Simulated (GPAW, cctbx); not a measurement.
# Bonding in stishovite SiO2 as X-rays see it

Aim: compute the bonding part of the density of stishovite SiO2, find which reflections carry it, and see how it biases an ordinary refinement.

The start was typed in with rough parameters and relaxed. All numbers below are calculated.

**1. Find the equilibrium geometry**

The density hangs on the geometry, so cell and atoms are relaxed first, with the symmetry held. The cutoff is set higher than for the density because stress converges slowly with plane waves.

Settings: GPAW 26.7.0, PBE, 900 eV, 7×5×5 k-points (along the axes of the calculation cell), Fermi–Dirac width 0.05 eV, BFGS to 0.03 eV/Å.

```text
cell
1.0
     0.000000000    0.000000000    2.690000000
     4.220000000    0.000000000    0.000000000
     0.000000000    4.220000000    0.000000000
Si O
2 4
Direct
0.000000000 0.000000000 0.000000000
0.500000000 0.500000000 0.500000000
0.000000000 0.306000000 0.306000000
0.000000000 0.694000000 0.694000000
0.500000000 0.194000000 0.806000000
0.500000000 0.806000000 0.194000000
```

```console
$ OMP_NUM_THREADS=1 mpirun -n 8 gpaw python run.py > gpaw.log
```

```text
BFGS:    0      -46.842122        0.323898
BFGS:    1      -46.845384        0.284901
BFGS:    2      -46.858083        0.056431
BFGS:    3      -46.858273        0.034397
BFGS:    4      -46.858417        0.035894
BFGS:    5      -46.858453        0.032218
BFGS:    6      -46.858612        0.020802
cell  2.7066 4.2480 4.2480  90.00 90.00 90.00
volume 48.842 A^3, largest force 0.015 eV/A, largest stress 0.31 GPa
```

After 6 steps the volume has changed by +2.0 % and the energy by -0.016 eV; the largest stress left is 0.31 GPa. It took 97 s on 8 cores of Arm Neoverse N1 (shared host), peak memory 1.6 GiB.

Relaxed structure: P4_2/mnm (no. 136), a = 4.2480 Å, b = 4.2480 Å, c = 2.7066 Å, α = 90.00°, β = 90.00°, γ = 90.00°.

```csv
atom,mult.,x,y,z
Si1,2,0,0,0
O1,4,0.3069,0.3069,0
```

**2. Density and charge transfer**

X-rays see the whole electron density, so the PAW density is rebuilt with its core regions. Subtracting spherical free atoms from the same code cancels the cores and leaves the deformation density Δρ, the part due to bonding.

Settings: PBE, 550 eV, 7×5×5 k-points (along the axes of the calculation cell), Fermi–Dirac width 0.05 eV; primitive cell of 6 atoms.

```console
$ OMP_NUM_THREADS=1 mpirun -n 8 gpaw python run.py > gpaw.log
```

```text
|iter:   1|       0s |  -50.006610 | +0.06 |       |
|iter:   2|       0s |  -49.003291 | -1.92 | -0.75 |
|iter:   3|       1s |  -45.983538 | -0.97 | -0.80 |
...
|iter:   6|       3s |  -46.073724 | -5.42 | -2.99 |
|iter:   7|       4s |  -46.073739c| -6.65 | -3.45 |
|iter:   8|       5s |  -46.073739c| -8.03c| -4.23c|
```

```text
grid (30, 48, 48)  electrons 60.000  moved by bonding 1.690 e
deformation density beyond 0.5 A of the nuclei: max 0.328, min -0.160 e/A^3
atom        x       y       z   Voronoi charge  moment
Si1    0.0000  0.0000  0.0000      0.425       0.00
Si2    0.5000  0.5000  0.5000      0.425       0.00
O 3    0.0000  0.3069  0.3069     -0.212       0.00
O 4    0.0000  0.6931  0.6931     -0.212       0.00
O 5    0.5000  0.1931  0.8069     -0.212       0.00
O 6    0.5000  0.8069  0.1931     -0.212       0.00
mean inner potential of superposed free atoms 19.495 V
total magnetic moment 0.000 muB
```

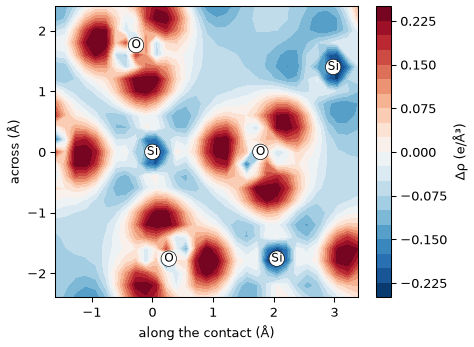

Deformation density in a plane through the shortest contact of the Si atom at the origin; red gains electrons, blue loses them.

O gains most (-0.21 e) and Si loses most (+0.42 e), as electronegativity suggests. Such charges fall far short of formal ones, since overlapping free atoms already put density on their neighbours. Along the shortest contact from the Si atom at the map's origin, Si–O at 1.78 Å, Δρ is +0.18 e/Å³ at the midpoint and highest, +0.33, 1.18 Å from Si (points within 0.5 Å of a nucleus left out): the build-up leans to one atom, as in a polar bond or on the flank of an anion. At the midpoints of other shortest contacts it is -0.07 (O–O, 2.32 Å) and -0.07 (Si–Si, 2.71 Å) e/Å³. Point values carry grid noise of about 0.01 e/Å³. The run needed 8 iterations, 13 s.

**3. Structure factors**

The Fourier components of Δρ, added to those of the free atoms, give the static X-ray structure factors; the Mott–Bethe relation turns them into the Fourier components V of the potential that fast electrons feel.

```text
static structure factors of the conventional cell: F in electrons, V (Mott-Bethe) in volts
   h  k  l      d  |F| table  |F| free   |F| DFT   change   |V| free  |V| DFT  change %
   1  1  0  3.0038    23.778    23.813    23.765   -0.048     6.859    6.900      0.6
   1  0  1  2.2826    11.252    11.324    10.809   -0.515     2.682    2.934      9.4
   2  0  0  2.1240     2.925     3.029     2.286   -0.743     0.338    0.652     93.1
   1  1  1  2.0107    16.953    16.861    17.816    0.954     4.259    3.897     -8.5
   2  1  0  1.8998    11.314    11.260    11.895    0.635     2.840    2.625     -7.6
   2  1  1  1.5550    20.017    19.986    20.126    0.139     3.736    3.705     -0.8
   2  2  0  1.5019    24.146    24.110    24.196    0.086     4.689    4.671     -0.4
   0  0  2  1.3533    28.155    28.133    28.205    0.072     5.477    5.465     -0.2
   3  1  0  1.3433    10.946    10.905    10.766   -0.139     1.231    1.255      1.9
   2  2  1  1.3133     5.460     5.469     5.568    0.099     1.339    1.323     -1.2
   3  0  1  1.2547    25.039    25.027    25.000   -0.026     4.590    4.594      0.1
   1  1  2  1.2339    15.754    15.718    15.610   -0.107     2.314    2.329      0.7
   3  1  1  1.2033     5.162     5.179     5.156   -0.024     1.246    1.249      0.3
   3  2  0  1.1782     3.525     3.538     3.355   -0.183     0.846    0.870      2.8
```

The largest X-ray change is +0.95 e on 111, 5.7 % of |F|. For electrons V goes as (Z − F)/g², so a change of F counts against Z − F, which is small at low angle and wherever the atoms' terms cancel: |V| of 200 moves by +93.1 % (0.34 to 0.65 V) against -24.5 % in |F|. The tabulated Hartree–Fock atoms differ from the free DFT atoms by up to 0.10 e, so the choice of reference atom matters too.

**4. Which functional?**

The same geometry is run with other functionals, to see whether the bonding signal is larger than the spread between approximations. Free atoms are LDA for LDA and PBE otherwise; meta-GGAs and hybrids keep PBE cores. Any other changed setting is in the row's label.

```csv
run,ΔF 111 (e),ΔF 200 (e),ΔF 210 (e),q(O) (e),moved (e),time
PBE,+0.954,-0.743,+0.635,-0.212,1.690,13 s
LDA,+0.913,-0.714,+0.608,-0.208,1.623,16 s
RPBE,+0.974,-0.767,+0.646,-0.218,1.730,55 s
r2SCAN,+1.014,-0.825,+0.678,-0.243,1.842,2.7 min
PBE 300 eV,+0.661,-0.488,+0.423,-0.187,2.043,12 s
PBE 750 eV,+0.959,-0.747,+0.639,-0.212,1.691,27 s
PBE 3×2×2,+0.965,-0.745,+0.635,-0.214,1.701,9.7 s
PBE 150 eV (unsound),-1.080,+1.030,-0.797,-0.132,4.388,8 s
```

At the base's settings ΔF(111) spans +0.913 to +1.014 e, a spread of 11 % of the PBE value; over the three listed reflections the spread is at most 15 %, so sign and size hold across the functionals. The run marked unsound (cutoff far too low) misses ΔF(111) by 2.034 e. Times are from shared hosts.

**5. What a spherical-atom refinement makes of it**

Routine crystallography fits spherical atoms. To see the bias, intensities are simulated from tabulated atoms plus the DFT change ΔF, so that bonding alone can misfit (2054 reflections of the full sphere, merged to the counts below, to 0.45 Å, 1.5 % proportional noise plus counting noise, assumed isotropic U as listed, Δρ smeared by the mean U) and refined with cctbx over different ranges.

```csv
range,data,R1,GooF,U Si1 (true 0.0085),U O1 (true 0.0098),largest shift (Å),"Δρ max, min (e/Å³)"
all data,174,0.0120,3.83,0.0085,0.0097,0.0004,"0.49, -0.15"
"low resolution, d > 0.84",30,0.0188,8.83,0.0082,0.0094,0.0016,"0.28, -0.14"
"high order, d < 0.75",130,0.0082,1.58,0.0084,0.0097,0.0001,"0.22, -0.15"
"occupancies free, d > 0.7",52,0.0112,5.07,0.0082,0.0112,0.0000,"0.17, -0.13"
```

With all data GooF is 3.83, so the misfit of spherical atoms stands above the noise; the top residual peak lies 0.31 Å from O and 1.80 Å from Si. No U is off by more than 3 s.u. at low resolution. With Si1 held at 1 and the scale free, the other occupancies refine to O1 1.043(0.007), on sites that are all full: they absorb part of the misfit, and only ratios to the fixed site mean anything.

**6. Answer**

Bonding moves 1.69 e in the primitive cell of stishovite SiO2 and changes the structure factors of the conventional cell in the table above by at most 0.95 e (111, 5.7 %), and among reflections above 2 % of the strongest by up to 24.5 % (200). The shortest bond, Si–O, has Δρ = +0.18 e/Å³ at its midpoint, on a slope that rises towards one atom. At the base's settings ΔF(111) spans +0.913 to +1.014 e, a spread of 11 % of the PBE value; over the three listed reflections the spread is at most 15 %, so sign and size hold across the functionals. With all data GooF is 3.83, so the misfit of spherical atoms stands above the noise. Limits: static density, frozen cores, no spin–orbit coupling.

[Outputs are excerpts: Python notices, other lines and further rows are left out; steps that failed or that the build refused (PBEsol, TPSS) are not shown.]

[Logs are printed without paths, hosts, clocks, repeated set-up lines and the standing remarks that a program may print on its own settings, such as how far it seeks lower states.]
